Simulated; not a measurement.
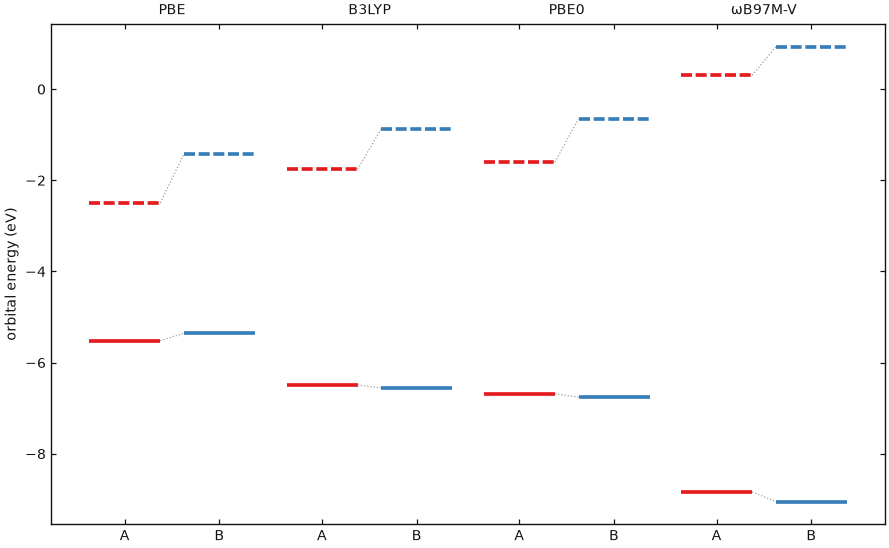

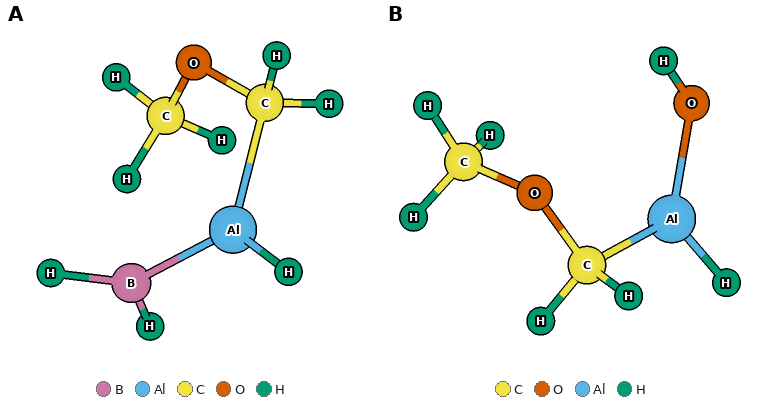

One change: A, C₂H₈AlBO (SMILES [BH2][AlH][CH2]OC), becomes B, C₂H₇AlO₂ (SMILES CO[CH2][AlH][OH]). BH₂ on Al is replaced by OH. HOMO (solid) and LUMO (dashed) computed in def2-TZVPP at PBE0-D4/def2-TZVP geometries, both minima by their frequencies, gas phase. Empty levels above zero depend strongly on the basis.

**What does the change do to HOMO and LUMO?**

PBE: the HOMO rises by 0.16 eV, the LUMO rises by 1.07 eV, and the separation goes from 3.02 to 3.94 eV. B3LYP: the HOMO falls by 0.06 eV, the LUMO rises by 0.89 eV, and the separation goes from 4.73 to 5.68 eV. PBE0: the HOMO falls by 0.07 eV, the LUMO rises by 0.95 eV, and the separation goes from 5.08 to 6.11 eV. ωB97M-V: the HOMO falls by 0.21 eV, the LUMO rises by 0.62 eV, and the separation goes from 9.14 to 9.98 eV.

**Do the functionals agree on the effect?**

Not on every direction; the HOMO shift lies between −0.21 and 0.16 eV and the LUMO shift between 0.62 and 1.07 eV, while the separations themselves differ by up to 6.1 eV between functionals.

Known limits of this run: one conformer of each flexible molecule.
